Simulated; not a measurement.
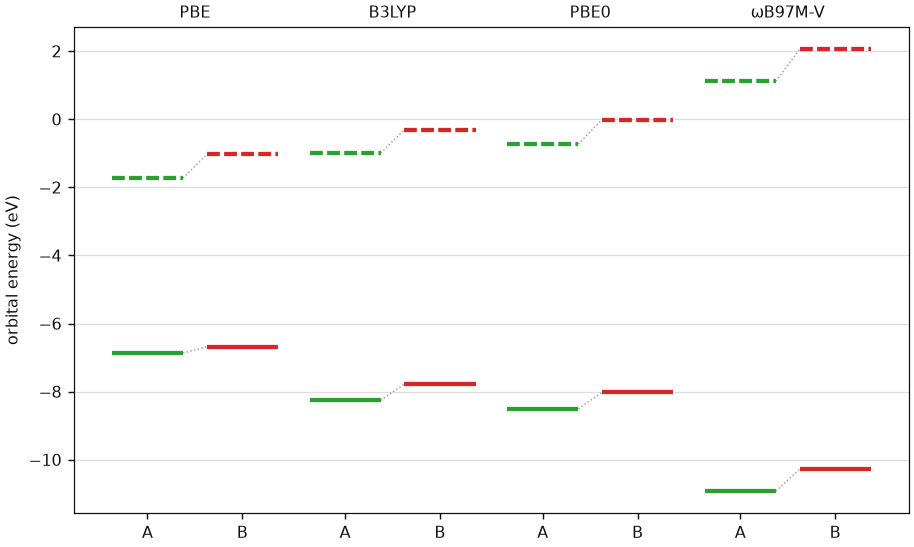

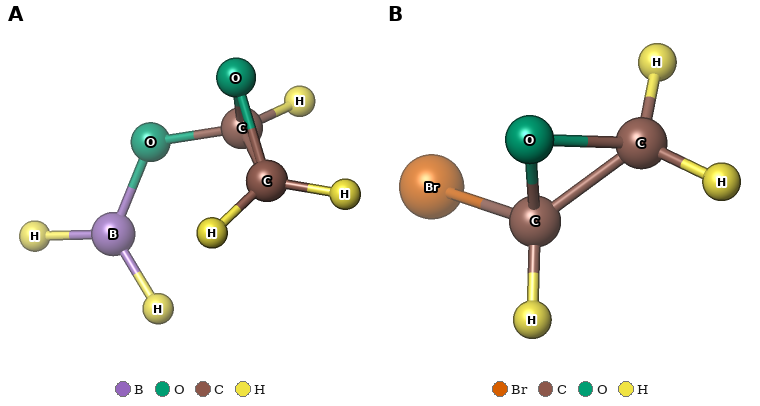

One change: A, C₂H₅BO₂ (SMILES BO[C@@H]1CO1), becomes B, C₂H₃BrO (SMILES Br[C@H]1CO1). BH₂O (bound through O) on C is replaced by Br. HOMO (solid) and LUMO (dashed) computed in def2-TZVPP at PBE0-D4/def2-TZVP geometries, both minima by their frequencies, gas phase. Empty levels above zero depend strongly on the basis.

> What does the change do to HOMO and LUMO?

PBE: the HOMO rises by 0.19 eV, the LUMO rises by 0.70 eV, and the separation goes from 5.14 to 5.65 eV. B3LYP: the HOMO rises by 0.48 eV, the LUMO rises by 0.68 eV, and the separation goes from 7.26 to 7.47 eV. PBE0: the HOMO rises by 0.48 eV, the LUMO rises by 0.72 eV, and the separation goes from 7.77 to 8.01 eV. ωB97M-V: the HOMO rises by 0.64 eV, the LUMO rises by 0.93 eV, and the separation goes from 12.04 to 12.33 eV.

> Do the functionals agree on the effect?

They agree on the direction for both levels; the HOMO shift lies between 0.19 and 0.64 eV and the LUMO shift between 0.68 and 0.93 eV, while the separations themselves differ by up to 6.9 eV between functionals.

Caveats: one conformer of each flexible molecule.
